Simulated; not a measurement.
## Molecular dynamics, with input and output: Si16O (part 1 of 2)

- system: Si16O (defect cell, 17 atoms in the cell)
- method: DFT PBE, scalar-relativistic, plane waves, PAW, PAW set soft_1, spin-polarised

It belongs to a series of runs on one base structure; here: dynamics from the last frame of the run before.

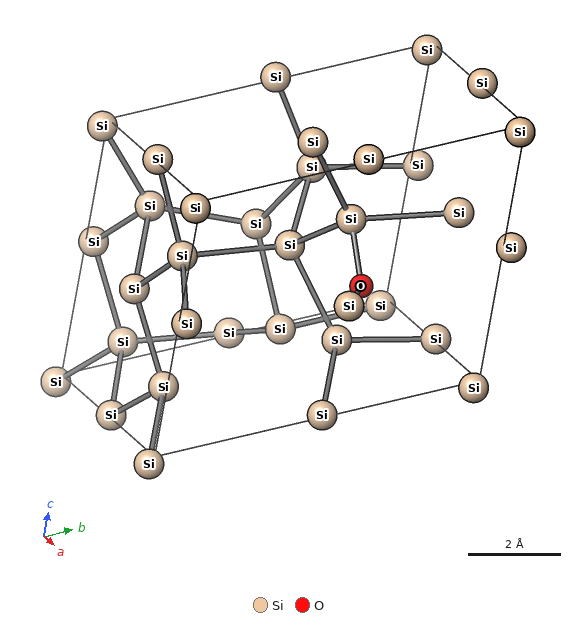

Fig. 1: The structure as given in the input (ball-and-stick view of the cell of the calculation, seen slightly off an axis). An atom can appear more than once, as a periodic image. Near neighbours in the periodic cell (some may lie outside the picture): Si has 4 Si at 2.20 to 2.57 Å; Si has 1 O at 1.59 to 1.63 Å and 3 Si at 2.34 to 2.53 Å; O has 2 Si at 1.59 to 1.63 Å.

**Input file**
```yaml
crystal:
  lattice:
    - [0.0, 5.43, 5.43]
    - [5.43, 0.0, 5.43]
    - [5.43, 5.43, 0.0]
  atoms:
    - { symbol: Si, position: [0.02978217, -0.02443226, -0.01130789] }
    - { symbol: Si, position: [0.11073743, 0.13966759, 0.12141393] }
    - { symbol: Si, position: [-0.02925206, 0.03541241, 0.49996004] }
    - { symbol: Si, position: [0.09424604, 0.15337237, 0.64439993] }
    - { symbol: Si, position: [0.01094681, 0.51098252, 0.01433977] }
    - { symbol: Si, position: [0.21718858, 0.60201654, 0.06805976] }
    - { symbol: Si, position: [0.02617546, 0.52852492, 0.43998283] }
    - { symbol: Si, position: [0.09114116, 0.65219476, 0.64521182] }
    - { symbol: Si, position: [0.48963153, 0.01332427, -0.00532001] }
    - { symbol: Si, position: [0.63392914, 0.11471953, 0.1227377] }
    - { symbol: Si, position: [0.47926176, 0.01735697, 0.48435045] }
    - { symbol: Si, position: [0.61516969, 0.10555109, 0.63032467] }
    - { symbol: Si, position: [0.58202224, 0.4703136, -0.04427129] }
    - { symbol: Si, position: [0.60223777, 0.6560804, 0.13340639] }
    - { symbol: Si, position: [0.43673702, 0.50649619, 0.49548759] }
    - { symbol: Si, position: [0.56892706, 0.64335326, 0.59863218] }
    - { symbol: O, position: [0.79286667, 0.63720784, 0.41113364], spin: 1.0 }
magnetization:
  spin_polarized: true
basis:
  ecutwfc: 420.0
kpoints:
  mp_grid: { grid: [2, 2, 2] }
hamiltonian:
  xc: pbe
  pseudopotentials: { kind: paw, paw: { folder: soft_1 } }
scf:
  occupations: { method: fermi_dirac, width: 0.02 }
  lower_state_search: "off"
md:
  timestep: 1.5
  n_steps: 90
  ensemble: nve
  temperature: 1680.0
  initial_velocities: maxwell_boltzmann
  seed: 740251
```

Launch command:
```bash
dft run input.yaml --threads 1 --pin off --max-ram 3072MiB --backend cpu --events-out ev --progress --plain --runs-dir out
```

**Log**
```
Warning: md: disabling space-group detection — thermal motion breaks the input geometry's symmetry, so no spatial operation reduces the k-mesh or symmetrises the density; time reversal is kept, so that k and −k are solved as one point where they differ and the mesh holds both, and exact exchange and, on two spinor components, a DFT+U term hold to it where the run has them: on two components no moment then forms, and a state that bears one, which a typed moment (crystal.atoms[].spin; refused beside efield: under a hybrid functional) reaches, can lie lower, under hf by electronvolts; crystal.symmetry.detect: false (a key that needs symmetry detection or time reversal refuses this as the deck is read) with time_reversal: false beside it drops time reversal too
Engine: dft, aarch64-unknown-linux-gnu
Pseudopotentials: kind: paw
Pseudopotential: Si, paw, valence charge 4, recommended cutoff 420 eV (normal), [file]
Pseudopotential: O, paw, valence charge 6, recommended cutoff 420 eV (normal), [file]
Functional definition: PBE
  parameter kappa = 0.804
  parameter beta = 0.06672455060314922
  exchange = pbe_x(kappa = kappa, mu = beta*pi^2/3)
  correlation = pbe_c(beta = beta)
Crystal: 17 atoms, lattice volume = 320.206 Å³
Basis set: ecut = 420 eV, 6231 PW (Γ), exchange–correlation on 108×108×108 points (8 copies of the dense FFT grid, shifted against one another)
Bands: 53, of which v1, the nominal top of the filled ones, is band 35 counted from 1 (34 counted from 0)
Symmetry: 1 space group operations
k-points: 8
Non-local potential: Si, projectors of the file, l = 0: 2, l = 1: 2, l = 2: 1
Non-local potential: O, projectors of the file, l = 0: 2, l = 1: 2, l = 2: 1
PAW form: soft (Blöchl's): semilocal exchange-correlation on the pseudo side does not see the compensation charge
PAW one-centre angular grid: Si, 110 points (default); XC on 64 Gauss nodes
PAW one-centre angular grid: O, 110 points (default); XC on 64 Gauss nodes
Initial density: superposition of atomic densities (chi_scale 0.1, normalization cell, long waves kept (reshape's long-wave potential 0.45 eV rms))
Starting moments: Σ|m| = 1 μB on 1 of 17 sites
Initial wavefunctions: pseudopotential atomic-orbital guess
Functional: x = pbe(κ = 0.804, μ = 0.2195149727645171), c = pbe(β = 0.06672455060314922)
SCF iter   1: F=—  HF=-10741.253522 eV  |F-HF|=—  |Δ(HF+E_count)|=         —  Δρ=3.92e-2 (↑3.92e-2 ↓2.59e-2)  dr2=2.09e1  dr2_m=4.60e-1  M=0.033 μB ∫|m|=0.437 μB  β_m=0.30  ethr=3.10e-3  ⟨swp⟩=9.4  Hψ=4996  notcnv=0  defer=39
preconditioner: auto → Resta (q_TF=auto, 2.118 Å⁻¹)  ε∞=5.6  [insulator: Δε(μ)=0.071 eV  Ē_g=8.014 eV  σ=0.020 eV  W_gap=0.71  n_scr=58 (ndim 8)  ℏωp=17.1 eV  f_vac=0.000  D(μ)=3.24/eV (n_scr^D=14)  ε∞_Penn≈5.6]
spin=Collinear: Resta preconditioning applied to the charge; magnetization (m = ρ↑ − ρ↓) channel mixes plain (no charge-response kernel on spin).
SCF iter   2: F=—  HF=-10738.590952 eV  |F-HF|=—  |Δ(HF+E_count)|=    2.66e0  Δρ=2.31e-2 (↑2.13e-2 ↓2.31e-2)  dr2=6.30e0  dr2_m=3.51e-1  M=0.119 μB ∫|m|=0.266 μB  β_m=0.30  ethr=3.10e-3  ⟨swp⟩=3.2  Hψ=1762  notcnv=0  defer=172
preconditioner: auto → Kerker (q_TF=auto, 2.118 Å⁻¹)  [metal: Δε(μ)=0.087 eV  Ē_g=8.127 eV  σ=0.020 eV  W_gap=0.50  n_scr=58 (ndim 8)  ℏωp=17.1 eV  f_vac=0.000  D(μ)=4.02/eV (n_scr^D=14)]
spin=Collinear: Kerker preconditioning applied to the charge; magnetization (m = ρ↑ − ρ↓) channel mixes plain (no charge-response kernel on spin).
SCF iter   3: F=—  HF=-10737.559903 eV  |F-HF|=—  |Δ(HF+E_count)|=    1.03e0  Δρ=1.54e-2 (↑1.34e-2 ↓1.54e-2)  dr2=2.15e0  dr2_m=2.16e-1  M=0.036 μB ∫|m|=0.178 μB  β_m=0.30  ethr=3.10e-3  ⟨swp⟩=3.1  Hψ=1324  notcnv=0  defer=171
SCF iter   4: F=—  HF=-10737.093774 eV  |F-HF|=—  |Δ(HF+E_count)|=   4.66e-1  Δρ=7.36e-3 (↑7.11e-3 ↓7.36e-3)  dr2=1.91e-1  dr2_m=1.30e-1  M=0.006 μB ∫|m|=0.129 μB  β_m=0.30  ethr=3.07e-3  ⟨swp⟩=3.9  Hψ=1540  notcnv=0  defer=168
SCF iter   5: F=—  HF=-10737.111932 eV  |F-HF|=—  |Δ(HF+E_count)|=   1.82e-2  Δρ=5.28e-3 (↑5.28e-3 ↓4.93e-3)  dr2=2.30e-2  dr2_m=7.33e-2  M=0.008 μB ∫|m|=0.102 μB  β_m=0.30  ethr=2.73e-4  ⟨swp⟩=2.9  Hψ=1309  notcnv=0  defer=168
SCF iter   6: F=—  HF=-10737.133372 eV  |F-HF|=—  |Δ(HF+E_count)|=   2.14e-2  Δρ=3.97e-3 (↑3.97e-3 ↓3.72e-3)  dr2=5.75e-3  dr2_m=4.21e-2  M=0.007 μB ∫|m|=0.081 μB  β_m=0.30  ethr=3.28e-5  ⟨swp⟩=2.4  Hψ=1258  notcnv=0  defer=168
SCF iter   7: F=—  HF=-10737.144828 eV  |F-HF|=—  |Δ(HF+E_count)|=   1.15e-2  Δρ=3.13e-3 (↑2.64e-3 ↓3.13e-3)  dr2=1.13e-3  dr2_m=2.43e-2  M=0.005 μB ∫|m|=0.064 μB  β_m=0.30  ethr=8.22e-6  ⟨swp⟩=2.2  Hψ=1347  notcnv=0  defer=168
SCF iter   8: F=—  HF=-10737.149251 eV  |F-HF|=—  |Δ(HF+E_count)|=   4.42e-3  Δρ=2.24e-3 (↑2.14e-3 ↓2.24e-3)  dr2=1.32e-4  dr2_m=1.41e-2  M=0.004 μB ∫|m|=0.051 μB  β_m=0.30  ethr=1.61e-6  ⟨swp⟩=2.4  Hψ=1262  notcnv=0  defer=168
Mixer restart at iter 8: flushing history
spin-set hold released at iteration 8 (site moments contracting): the magnetisation degrees of freedom join the quasi-Newton model from the next iteration; the mixer history was flushed
SCF iter   9: F=—  HF=-10737.151686 eV  |F-HF|=—  |Δ(HF+E_count)|=   2.43e-3  Δρ=1.69e-3 (↑1.65e-3 ↓1.69e-3)  dr2=6.72e-5  dr2_m=8.21e-3  M=0.003 μB ∫|m|=0.041 μB  β_m=0.65  ethr=1.88e-7  ⟨swp⟩=2.5  Hψ=1274  notcnv=0  defer=168
SCF iter  10: F=—  HF=-10737.155063 eV  |F-HF|=—  |Δ(HF+E_count)|=   3.38e-3  Δρ=9.16e-5 (↑6.13e-5 ↓9.16e-5)  dr2=1.20e-5  dr2_m=1.52e-5  M=0.000 μB ∫|m|=0.004 μB  β_m=0.72  ethr=9.60e-8  ⟨swp⟩=3.2  Hψ=1976  notcnv=0  defer=168
SCF iter  11: F=—  HF=-10737.155078 eV  |F-HF|=—  |Δ(HF+E_count)|=   1.49e-5  Δρ=4.28e-5 (↑4.28e-5 ↓2.05e-5)  dr2=3.62e-6  dr2_m=2.21e-6  M=0.000 μB ∫|m|=0.002 μB  β_m=0.77  ethr=1.71e-8  ⟨swp⟩=2.4  Hψ=1252  notcnv=0  defer=168
SCF iter  12: F=—  HF=-10737.155082 eV  |F-HF|=—  |Δ(HF+E_count)|=   3.48e-6  Δρ=1.53e-5 (↑7.39e-6 ↓1.53e-5)  dr2=1.15e-6  dr2_m=1.77e-7  M=0.000 μB ∫|m|=0.001 μB  β_m=0.76  ethr=5.17e-9  ⟨swp⟩=2.4  Hψ=1244  notcnv=0  defer=168
SCF iter  13: F=—  HF=-10737.155082 eV  |F-HF|=—  |Δ(HF+E_count)|=   2.54e-7  Δρ=2.09e-6 (↑1.99e-6 ↓2.09e-6)  dr2=1.21e-7  dr2_m=2.71e-9  M=0.000 μB ∫|m|=0.000 μB  β_m=0.88  ethr=1.64e-9  ⟨swp⟩=2.2  Hψ=1180  notcnv=0  defer=168
iter 14 did not close the SCF: its close was put off for a magnetic moment that had not settled (scf_convergence_deferred on its scf_iter line)
SCF iter  14: F=-10737.155082 eV  HF=-10737.155082 eV  |F-HF|=5.86e-10  |Δ(HF+E_count)|=   4.39e-8  Δρ=3.84e-7 (↑3.70e-7 ↓3.84e-7)  dr2=4.02e-9  dr2_m=1.51e-10  M=-0.000 μB ∫|m|=0.000 μB  β_m=0.94  ethr=1.43e-10  ⟨swp⟩=4.0  Hψ=2512  notcnv=0
SCF iter  15: F=-10737.155082 eV  HF=-10737.155082 eV  |F-HF|=1.82e-12  |Δ(HF+E_count)|=  7.28e-10  Δρ=1.29e-7 (↑1.25e-7 ↓1.29e-7)  dr2=3.00e-10  dr2_m=2.78e-11  M=-0.000 μB ∫|m|=0.000 μB  ethr=5.74e-12  ⟨swp⟩=1.4  Hψ=1985  notcnv=0
WARN: the starting moments were not kept: the SCF closed with an absolute magnetisation of 1.9e-5 μB, where they sum to 1 μB in size (1 site). That is at most 0.1 of that sum. Measured as dr2_m measures the in/out step, that magnetisation stands 9.0e-12 eV from none, at or under the dr2_threshold of 1.0e-7 eV: it is no larger than a step whose dr2_m would equal this threshold. The system may hold no moment; this SCF shows only that its start led to no more than that. To try another start: raise the starting moments (crystal.atoms[].spin, magnetization.per_species, magnetization.initial_magnetization, or on a non-collinear deck that types none of these the spinor_matrix: blocks that start its atoms; where the total moment is fixed, keep their sum and leave initial_magnetization as it is; typed ones take the place of any that the run laid by itself, positive ones on a crystal's lanthanoids without a Hubbard term where scf.initial_density.shell_occupations: [] is typed) or, if the notice of its spin-set hold's release reads "site moments contracting" or "site moments show no strong build", lengthen the hold (scf.mixing.spin_hold: { on: { confirm: 4 } }). Each may lead to a state that holds a moment. A second SCF, from the converged charge density, with the starting moments and any scf.initial_density.shell_occupations laid on it anew, would have followed, and was not run: the deck does not ask for one (magnetization.retry_lost_moments is false, the default). To let it run, set magnetization.retry_lost_moments: true and run the deck again, where that key's refused combinations let it; where memory then withholds it, that run's warning says so.
SCF 1 converged in 15 iterations: F = -10737.155082 eV  dr2 = 3.00e-10
  greatest PAW one-centre occupation: 0.873 electrons in one spin orbital (limit 2), on the O atom at site 16 (counted from 0), in its partial waves of l = 0
md step     0: t =     0.00 fs  T =  1680.0 K  F+E_penalty+E_count = -10737.15508194 eV  E_kin = 3.474509 eV  conserved = -10733.68057317 eV  (15 SCF iters)
Initial density: handed on by an earlier stage of this run
Starting moments: Σ|m| = 1 μB on 1 of 17 sites; this step starts from the density that it was given
Initial wavefunctions: those handed on with the density
iter 1 solved again at ethr=1.43e-5 eV; its pass at ethr=3.10e-3 eV (dr2=1.00e-2 eV) is discarded
SCF iter   1: F=—  HF=-10737.229879 eV  |F-HF|=—  |Δ(HF+E_count)|=         —  Δρ=1.16e-3 (↑1.16e-3 ↓1.14e-3)  dr2=1.30e-2  dr2_m=1.17e-3  M=0.000 μB ∫|m|=0.006 μB  β_m=0.30  ethr=1.43e-5  ⟨swp⟩=6.7  Hψ=4897  notcnv=0  defer=1
preconditioner: auto → Resta (q_TF=auto, 2.118 Å⁻¹)  ε∞=5.4  [insulator: Δε(μ)=0.153 eV  Ē_g=8.115 eV  σ=0.020 eV  W_gap=0.96  n_scr=58 (ndim 8)  ℏωp=17.1 eV  f_vac=0.000  D(μ)=0.52/eV (n_scr^D=0)  ε∞_Penn≈5.4]
spin=Collinear: Resta preconditioning applied to the charge; magnetization (m = ρ↑ − ρ↓) channel mixes plain (no charge-response kernel on spin).
SCF iter   2: F=—  HF=-10737.228598 eV  |F-HF|=—  |Δ(HF+E_count)|=   1.28e-3  Δρ=8.32e-4 (↑8.32e-4 ↓8.05e-4)  dr2=5.55e-3  dr2_m=6.39e-4  M=0.000 μB ∫|m|=0.004 μB  β_m=0.61  ethr=1.43e-5  ⟨swp⟩=1.1  Hψ=850  notcnv=0
SCF iter   3: F=—  HF=-10737.228108 eV  |F-HF|=—  |Δ(HF+E_count)|=   4.90e-4  Δρ=1.84e-4 (↑1.79e-4 ↓1.84e-4)  dr2=2.68e-4  dr2_m=1.56e-5  M=0.000 μB ∫|m|=0.001 μB  β_m=0.60  ethr=7.93e-6  ⟨swp⟩=2.7  Hψ=1393  notcnv=0
[...]
the starting moments were not kept: the SCF closed with an absolute magnetisation of 4.8e-6 μB, where they sum to 1 μB in size (1 site). That is at most 0.1 of that sum. Measured as dr2_m measures the in/out step, that magnetisation stands 2.0e-12 eV from none, at or under the dr2_threshold of 1.0e-7 eV: it is no larger than a step whose dr2_m would equal this threshold.
md step     1: t =     1.50 fs  T =  1715.3 K  F+E_penalty+E_count = -10737.22804442 eV  E_kin = 3.547460 eV  conserved = -10733.68058469 eV  (7 SCF iters)
[... from here on the SCF iterations and repeated set-up lines of each step are left out, up to the last step ...]
md step     2: t =     3.00 fs  T =  1739.4 K  F+E_penalty+E_count = -10737.27816432 eV  E_kin = 3.597436 eV  conserved = -10733.68072869 eV  (8 SCF iters)
md step     3: t =     4.50 fs  T =  1751.4 K  F+E_penalty+E_count = -10737.30308639 eV  E_kin = 3.622180 eV  conserved = -10733.68090647 eV  (8 SCF iters)
md step     4: t =     6.00 fs  T =  1749.9 K  F+E_penalty+E_count = -10737.30005593 eV  E_kin = 3.619038 eV  conserved = -10733.68101790 eV  (8 SCF iters)
md step     5: t =     7.50 fs  T =  1734.1 K  F+E_penalty+E_count = -10737.26741376 eV  E_kin = 3.586393 eV  conserved = -10733.68102027 eV  (8 SCF iters)
md step     6: t =     9.00 fs  T =  1704.1 K  F+E_penalty+E_count = -10737.20524966 eV  E_kin = 3.524318 eV  conserved = -10733.68093141 eV  (8 SCF iters)
md step     7: t =    10.50 fs  T =  1660.6 K  F+E_penalty+E_count = -10737.11516978 eV  E_kin = 3.434384 eV  conserved = -10733.68078615 eV  (8 SCF iters)
md step     8: t =    12.00 fs  T =  1604.9 K  F+E_penalty+E_count = -10736.99977369 eV  E_kin = 3.319176 eV  conserved = -10733.68059759 eV  (8 SCF iters)
md step     9: t =    13.50 fs  T =  1538.6 K  F+E_penalty+E_count = -10736.86242482 eV  E_kin = 3.182076 eV  conserved = -10733.68034919 eV  (8 SCF iters)
md step    10: t =    15.00 fs  T =  1463.8 K  F+E_penalty+E_count = -10736.70745733 eV  E_kin = 3.027446 eV  conserved = -10733.68001177 eV  (7 SCF iters)
md step    11: t =    16.50 fs  T =  1383.4 K  F+E_penalty+E_count = -10736.54058238 eV  E_kin = 2.861017 eV  conserved = -10733.67956506 eV  (7 SCF iters)
md step    12: t =    18.00 fs  T =  1300.8 K  F+E_penalty+E_count = -10736.36918148 eV  E_kin = 2.690174 eV  conserved = -10733.67900786 eV  (7 SCF iters)
md step    13: t =    19.50 fs  T =  1220.4 K  F+E_penalty+E_count = -10736.20231890 eV  E_kin = 2.523960 eV  conserved = -10733.67835853 eV  (7 SCF iters)
md step    14: t =    21.00 fs  T =  1147.3 K  F+E_penalty+E_count = -10736.05043302 eV  E_kin = 2.372777 eV  conserved = -10733.67765576 eV  (7 SCF iters)
md step    15: t =    22.50 fs  T =  1086.8 K  F+E_penalty+E_count = -10735.92469031 eV  E_kin = 2.247728 eV  conserved = -10733.67696221 eV  (7 SCF iters)
md step    16: t =    24.00 fs  T =  1044.2 K  F+E_penalty+E_count = -10735.83597048 eV  E_kin = 2.159606 eV  conserved = -10733.67636494 eV  (7 SCF iters)
md step    17: t =    25.50 fs  T =  1023.9 K  F+E_penalty+E_count = -10735.79349777 eV  E_kin = 2.117532 eV  conserved = -10733.67596554 eV  (7 SCF iters)
md step    18: t =    27.00 fs  T =  1028.7 K  F+E_penalty+E_count = -10735.80327188 eV  E_kin = 2.127413 eV  conserved = -10733.67585904 eV  (7 SCF iters)
md step    19: t =    28.50 fs  T =  1059.2 K  F+E_penalty+E_count = -10735.86662634 eV  E_kin = 2.190521 eV  conserved = -10733.67610529 eV  (7 SCF iters)
md step    20: t =    30.00 fs  T =  1113.4 K  F+E_penalty+E_count = -10735.97932848 eV  E_kin = 2.302619 eV  conserved = -10733.67670931 eV  (7 SCF iters)
md step    21: t =    31.50 fs  T =  1186.5 K  F+E_penalty+E_count = -10736.13154892 eV  E_kin = 2.453937 eV  conserved = -10733.67761190 eV  (7 SCF iters)
md step    22: t =    33.00 fs  T =  1271.7 K  F+E_penalty+E_count = -10736.30879704 eV  E_kin = 2.630097 eV  conserved = -10733.67869976 eV  (7 SCF iters)
md step    23: t =    34.50 fs  T =  1360.5 K  F+E_penalty+E_count = -10736.49364595 eV  E_kin = 2.813814 eV  conserved = -10733.67983235 eV  (7 SCF iters)
md step    24: t =    36.00 fs  T =  1444.3 K  F+E_penalty+E_count = -10736.66792468 eV  E_kin = 2.987062 eV  conserved = -10733.68086288 eV  (8 SCF iters)
md step    25: t =    37.50 fs  T =  1515.0 K  F+E_penalty+E_count = -10736.81497758 eV  E_kin = 3.133309 eV  conserved = -10733.68166869 eV  (8 SCF iters)
md step    26: t =    39.00 fs  T =  1566.3 K  F+E_penalty+E_count = -10736.92154521 eV  E_kin = 3.239366 eV  conserved = -10733.68217877 eV  (8 SCF iters)
md step    27: t =    40.50 fs  T =  1593.9 K  F+E_penalty+E_count = -10736.97889740 eV  E_kin = 3.296517 eV  conserved = -10733.68238080 eV  (8 SCF iters)
md step    28: t =    42.00 fs  T =  1596.0 K  F+E_penalty+E_count = -10736.98308758 eV  E_kin = 3.300776 eV  conserved = -10733.68231149 eV  (8 SCF iters)
md step    29: t =    43.50 fs  T =  1572.6 K  F+E_penalty+E_count = -10736.93446649 eV  E_kin = 3.252432 eV  conserved = -10733.68203420 eV  (8 SCF iters)
md step    30: t =    45.00 fs  T =  1525.6 K  F+E_penalty+E_count = -10736.83678793 eV  E_kin = 3.155178 eV  conserved = -10733.68160989 eV  (8 SCF iters)
```

Time and hardware: a run of the PBE dynamics calculation behind this (17 atoms in its input) took 25 min of wall time on one thread of Arm Neoverse V1, with a peak memory of 0.65 GiB. The host was shared with other jobs. The program was a development build.
